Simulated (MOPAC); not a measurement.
**C2H7Al (SMILES C[CH2][AlH2]) at MNDO**

Aim: the adiabatic ionisation energy of C2H7Al at MNDO, from 2 runs. 

Program for the calculation: MOPAC 23.2.5.

4 further runs of the same task are left out: 1 that didn't finish, 3 set aside as unsound or not needed.

## 1. The system as given

C2H7Al has 10 atoms, charge 0, and is taken as a singlet. SMILES: `C[CH2][AlH2]`. All atoms were displaced at random from a relaxed shape. The run starts from this shape.

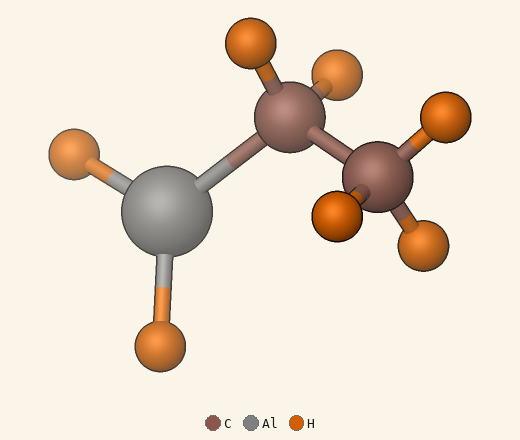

Viewed from a chosen angle; carbon brown, aluminium grey, hydrogen orange.

## 2. A geometry optimisation at MNDO

Input file mol.mop:

```
mndo singlet ef disp gnorm=0.01 gradients bonds cycles=300 aux(precision=9) threads=1
C2H7Al, MNDO
C[CH2][AlH2]
C -0.940179 1 0.315462 1 -0.879667 1
C -0.218825 1 -0.580906 1 0.128407 1
Al 1.386906 1 0.129756 1 0.988400 1
H -1.819648 1 -0.183826 1 -1.341464 1
H -0.300772 1 0.599839 1 -1.712073 1
H -1.285337 1 1.248529 1 -0.426713 1
H 0.067195 1 -1.539531 1 -0.384763 1
H -0.920026 1 -0.919139 1 0.907495 1
H 2.170346 1 -0.751866 1 2.034838 1
H 1.894464 1 1.608802 1 0.639166 1
```

On the command line:

```bash
$ mopac mol.mop
```

mol.out:

```text
MOPAC v23.2.5
MNDO CALCULATION RESULTS
[...]
 *  GNORM      - EXIT WHEN GRADIENT NORM DROPS BELOW 0.010
[...]
           Empirical Formula: C2 H7 Al  =    10 atoms
      MOLECULAR POINT GROUP   :   Cs
[...]
 CYCLE:     1 TIME:   0.008 TIME LEFT:  2.00D  GRAD.:    91.566 HEAT:  11.78222
[...]
 CYCLE:    50 TIME:   0.000 TIME LEFT:  2.00D  GRAD.:     0.011 HEAT: -3.322224
[...]
     SCF FIELD WAS ACHIEVED
[...]
                              SUM =         -3.32222 KCAL/MOL = FINAL HEAT OF FORMATION
          TOTAL ENERGY            =       -403.05677 EV
          ELECTRONIC ENERGY       =      -1258.71827 EV
          CORE-CORE REPULSION     =        855.66150 EV
          COSMO AREA              =        111.32 SQUARE ANGSTROMS
          COSMO VOLUME            =         99.61 CUBIC ANGSTROMS
          GRADIENT NORM           =          0.01051          =       0.00332 PER ATOM
          IONIZATION POTENTIAL    =         10.660187 EV
          HOMO LUMO ENERGIES (EV) =        -10.660  0.161
          NO. OF FILLED LEVELS    =          9
          MOLECULAR WEIGHT        =         58.0588         POINT GROUP:  Cs
[...]
                             CARTESIAN COORDINATES
   1    C       -0.907581478     0.312257549    -0.863788714
   2    C       -0.163168789    -0.550851874     0.144859445
   3   Al        1.334481025     0.122952383     0.955836239
   4    H       -1.793229821    -0.219955454    -1.271852185
   5    H       -0.262895417     0.584207423    -1.725348630
   6    H       -1.273627957     1.254716100    -0.406025725
   7    H        0.131835747    -1.506540149    -0.349439423
   8    H       -0.869174171    -0.841538323     0.958781182
   9    H        2.043942378    -0.691922043     1.852546923
  10    H        1.795957993     1.426354991     0.714699797
           Empirical Formula: C2 H7 Al  =    10 atoms
[...]
              NET ATOMIC CHARGES AND DIPOLE CONTRIBUTIONS
  ATOM NO.   TYPE          CHARGE      No. of ELECS.   s-Pop       p-Pop
    1          C           0.048789        3.9512     1.21666     2.73455
    2          C          -0.252659        4.2527     1.24945     3.00321
    3         Al           0.774717        2.2253     0.96844     1.25684
    4          H          -0.015757        1.0158     1.01576
    5          H          -0.015503        1.0155     1.01550
    6          H          -0.014955        1.0150     1.01496
    7          H           0.002997        0.9970     0.99700
    8          H           0.003063        0.9969     0.99694
    9          H          -0.266640        1.2666     1.26664
   10          H          -0.264052        1.2641     1.26405
 DIPOLE           X         Y         Z       TOTAL
 POINT-CHG.     0.291     0.125     0.162     0.356
 HYBRID        -0.435    -0.275    -0.191     0.549
 SUM           -0.143    -0.149    -0.029     0.209
[...]
 * JOB ENDED NORMALLY *
[...]
```

It took 0.12 s on 1 thread of Arm Neoverse N1, shared host.

Step by step:

```csv
step,energy from the first frame kept (eV),largest force (eV/Å)
0,0.0000,2.4334
2,-0.5123,2.1645
4,-0.6106,0.9716
6,-0.6375,0.5296
8,-0.6467,0.3321
10,-0.6514,0.1619
12,-0.6542,0.0737
14,-0.6547,0.0319
16,-0.6549,0.0167
18,-0.6549,0.0142
20,-0.6550,0.0057
22,-0.6550,0.0023
24,-0.6550,0.0023
26,-0.6550,0.0025
28,-0.6550,0.0023
30,-0.6550,0.0058
32,-0.6550,0.0058
34,-0.6550,0.0009
36,-0.6550,0.0019
38,-0.6550,0.0004
40,-0.6550,0.0006
42,-0.6550,0.0003
44,-0.6550,0.0004
46,-0.6550,0.0002
48,-0.6550,0.0005
49,-0.6550,0.0002
```

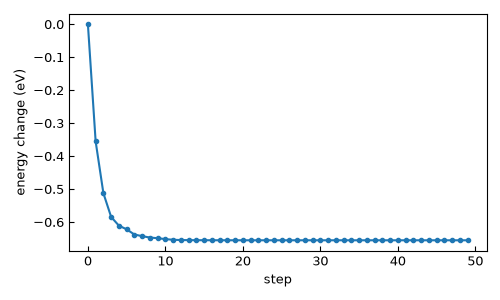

Energy along the run.

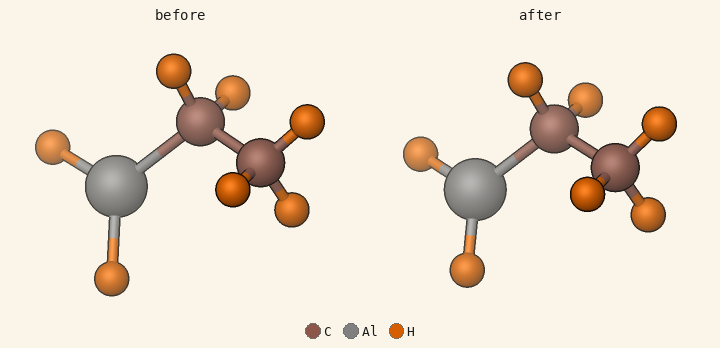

Before and after, at one scale.

After the run. Bond lengths: C1–C2 1.522 Å, C2–Al3 1.832 Å, C1–H4 1.111 Å, C1–H5 1.110 Å, C1–H6 1.110 Å, C2–H7 1.116 Å, C2–H8 1.116 Å, Al3–H9 1.404 Å, Al3–H10 1.404 Å. Some angles: C1–C2–Al3 119.0°, C1–C2–H7 108.8°, C1–C2–H8 108.8°, Al3–C2–H7 107.2°, Al3–C2–H8 106.9°, C2–C1–H4 111.2°, C2–C1–H5 111.7°, C2–C1–H6 111.7°, C2–Al3–H9 118.8°, C2–Al3–H10 122.3°.

## 3. The doublet cation: a geometry optimisation at MNDO

Input file run.mop:

```
GNORM=0.05 CYCLES=300 DISP CHARGE=1 MNDO AUX(PRECISION=6) THREADS=1


C     -0.907581 1     0.312258 1    -0.863789 1
C     -0.163169 1    -0.550852 1     0.144859 1
Al     1.334481 1     0.122952 1     0.955836 1
H     -1.793230 1    -0.219955 1    -1.271852 1
H     -0.262895 1     0.584207 1    -1.725349 1
H     -1.273628 1     1.254716 1    -0.406026 1
H      0.131836 1    -1.506540 1    -0.349439 1
H     -0.869174 1    -0.841538 1     0.958781 1
H      2.043942 1    -0.691922 1     1.852547 1
H      1.795958 1     1.426355 1     0.714700 1
```

On the command line:

```bash
$ mopac run.mop
```

run.out:

```text
MOPAC v23.2.5
MNDO CALCULATION RESULTS
[...]
 *  GNORM      - EXIT WHEN GRADIENT NORM DROPS BELOW 0.050
[...]
           Empirical Formula: C2 H7 Al  =    10 atoms
      MOLECULAR POINT GROUP   :   Cs
[...]
 CYCLE:     1 TIME:   0.016 TIME LEFT:  2.00D  GRAD.:   155.225 HEAT:  232.8557
[...]
 CYCLE:    54 TIME:   0.000 TIME LEFT:  2.00D  GRAD.:     0.042 HEAT:  211.8952
[...]
     SCF FIELD WAS ACHIEVED
[...]
                              SUM =        211.89523 KCAL/MOL = FINAL HEAT OF FORMATION
          TOTAL ENERGY            =       -393.72406 EV
          ELECTRONIC ENERGY       =      -1237.19117 EV
          CORE-CORE REPULSION     =        843.46711 EV
          COSMO AREA              =        115.32 SQUARE ANGSTROMS
          COSMO VOLUME            =        103.64 CUBIC ANGSTROMS
          GRADIENT NORM           =          0.04168          =       0.01318 PER ATOM
          IONIZATION POTENTIAL    =         15.975669 EV
          ALPHA SOMO LUMO (EV)    =        -15.976 -5.244
          BETA  SOMO LUMO (EV)    =        -17.607 -7.440
          NO. OF ALPHA ELECTRONS  =          9
          NO. OF BETA  ELECTRONS  =          8
          MOLECULAR WEIGHT        =         58.0588         POINT GROUP:  Cs
[...]
                             CARTESIAN COORDINATES
   1    C       -1.004296348     0.305240178    -0.932065656
   2    C       -0.252565032    -0.522189851     0.049677440
   3   Al        1.501786767     0.112704190     1.097340745
   4    H       -1.876670042    -0.285255223    -1.300563089
   5    H       -0.386964117     0.574029947    -1.813510516
   6    H       -1.400321905     1.236774752    -0.478274689
   7    H        0.368879306    -1.344669976    -0.351700762
   8    H       -0.710223543    -0.664821339     1.046731505
   9    H        1.905899870    -0.919370296     1.913726609
  10    H        1.649044324     1.386939137     0.589081241
           Empirical Formula: C2 H7 Al  =    10 atoms
[...]
              NET ATOMIC CHARGES AND DIPOLE CONTRIBUTIONS
  ATOM NO.   TYPE          CHARGE      No. of ELECS.   s-Pop       p-Pop
    1          C          -0.007633        4.0076     1.21573     2.79191
    2          C          -0.118773        4.1188     1.28728     2.83149
    3         Al           1.198540        1.8015     0.99040     0.81106
    4          H           0.074477        0.9255     0.92552
    5          H           0.044312        0.9557     0.95569
    6          H           0.044304        0.9557     0.95570
    7          H           0.088038        0.9120     0.91196
    8          H           0.087926        0.9121     0.91207
    9          H          -0.209461        1.2095     1.20946
   10          H          -0.201730        1.2017     1.20173
 DIPOLE           X         Y         Z       TOTAL
 POINT-CHG.     2.050    -0.084     1.627     2.619
 HYBRID        -0.580    -0.505    -0.201     0.795
 SUM            1.470    -0.590     1.427     2.132
[...]
                    (S**2)  =    0.756819
[...]
 * JOB ENDED NORMALLY *
[...]
```

It took 0.14 s on 1 thread of Arm Neoverse N1, shared host.

Step by step:

```csv
step,energy from the first frame kept (eV),largest force (eV/Å)
0,0.0000,5.2100
3,-0.5566,2.9196
6,-0.8083,0.7086
9,-0.8596,0.5707
12,-0.8847,0.2252
15,-0.8959,0.0863
18,-0.9000,0.0626
21,-0.9035,0.0874
24,-0.9073,0.0620
27,-0.9081,0.0209
30,-0.9085,0.0250
33,-0.9087,0.0095
36,-0.9088,0.0044
39,-0.9088,0.0034
42,-0.9088,0.0074
45,-0.9089,0.0075
48,-0.9089,0.0045
51,-0.9089,0.0036
53,-0.9089,0.0008
```

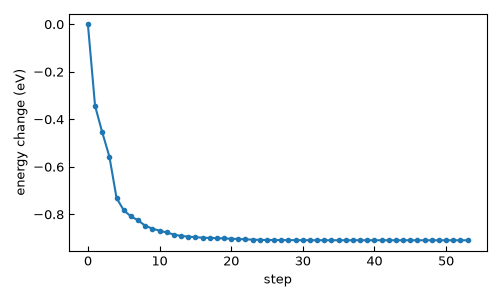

Energy along the run.

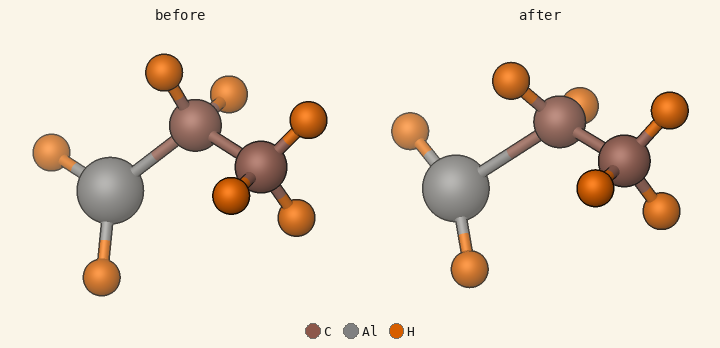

Before and after, at one scale.

After the run. Bond lengths: C1–C2 1.488 Å, C2–Al3 2.140 Å, C1–H4 1.116 Å, C1–H5 1.109 Å, C1–H6 1.109 Å, C2–H7 1.106 Å, C2–H8 1.106 Å, Al3–H9 1.377 Å, Al3–H10 1.380 Å. Some angles: C1–C2–Al3 124.9°, C1–C2–H7 117.3°, C1–C2–H8 117.2°, Al3–C2–H7 86.4°, Al3–C2–H8 86.3°, C2–C1–H4 108.6°, C2–C1–H5 112.2°, C2–C1–H6 112.2°, C2–Al3–H9 108.0°, C2–Al3–H10 100.4°.

## 4. Results

At MNDO:

```
                                                               quantity           value
                                   run 1, MNDO: total energy at the end    -14.81206 Eh
                                             run 1, MNDO: dipole moment          0.21 D
                                               run 1, MNDO: HOMO energy       -10.66 eV
                                               run 1, MNDO: LUMO energy         0.16 eV
                                             run 1, MNDO: HOMO–LUMO gap        10.82 eV
                                         run 1, MNDO: heat of formation   -3.3 kcal/mol
                                doublet cation: total energy at the end    -14.46909 Eh
                             doublet cation: HOMO energy (over α and β)       -15.98 eV
                             doublet cation: LUMO energy (over α and β)        -7.44 eV
                                      doublet cation: heat of formation  211.9 kcal/mol
                                                   doublet cation: ⟨S²⟩           0.757
adiabatic ionisation energy (to the doublet cation, no zero-point term)        9.333 eV
```

The adiabatic ionisation energy (to the doublet cation, no zero-point term) is 9.33 eV (900 kJ/mol). The optimisation (run 1, MNDO) took 49 steps and changed the energy by -0.655 eV. The optimisation (doublet cation) took 53 steps and changed the energy by -0.909 eV.
